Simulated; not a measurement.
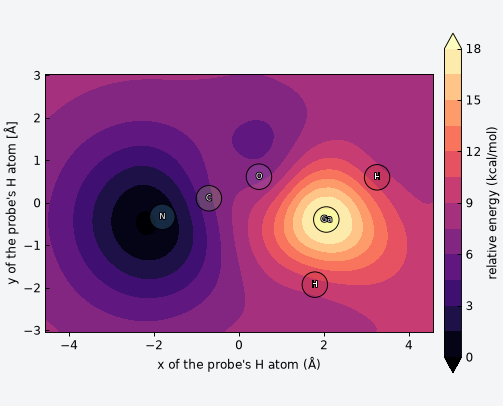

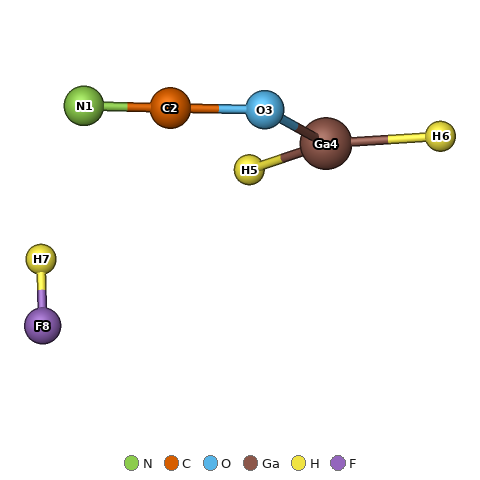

Energy landscape of CH₂GaNO (SMILES N#C[O][GaH2]) with the probe HF. The probe is moved over a plane parallel to the molecule's main plane, 2.10 Å above it. Coordinates scanned: (1) x of the probe's H atom; (2) y of the probe's H atom. Nothing is relaxed (molecule and probe rigid, the probe upright with H nearest the plane). The grid has 13 × 9 points. Points are written as (first, second). All energies are given in kcal/mol relative to the lowest grid point. Theory: RKS PBE-D4/def2-SVPD.

Drawn: filled contours, labelled circles for the molecule's atoms, projected on the plane, one colour for all values above the top of the scale. Between grid points the surface is interpolated. The second picture is the structure at the lowest point.

> Where are the wells?

The lowest grid point is at (−2.28 Å, −0.76 Å). The bottom of the well lies between grid points, at about (−2.19 Å, −0.48 Å), about 0.21 kcal/mol lower on the interpolated surface. A higher local minimum lies near (0.00 Å, 1.52 Å) (5.8 kcal/mol above the lowest at that grid point). The highest grid point, (2.28 Å, −0.76 Å), lies 17.5 kcal/mol above the lowest. On the interpolated surface the easiest way out of the lowest well to the well at about (0.45 Å, 1.50 Å) passes a barrier of about 6.5 kcal/mol, counted from the interpolated bottom of the well. Fitted over the points near the minimum, the curvatures are about 0.2 and 0.27 eV/Å² along the soft and the stiff direction.

Each point was launched as `dft run input.yaml --threads 1 --pin off --max-ram 2560MiB --backend cpu --events-out ev --progress --plain --runs-dir out`. The whole map (117 points run) took 11 min on 1 thread of Arm Neoverse V2 (shared host).
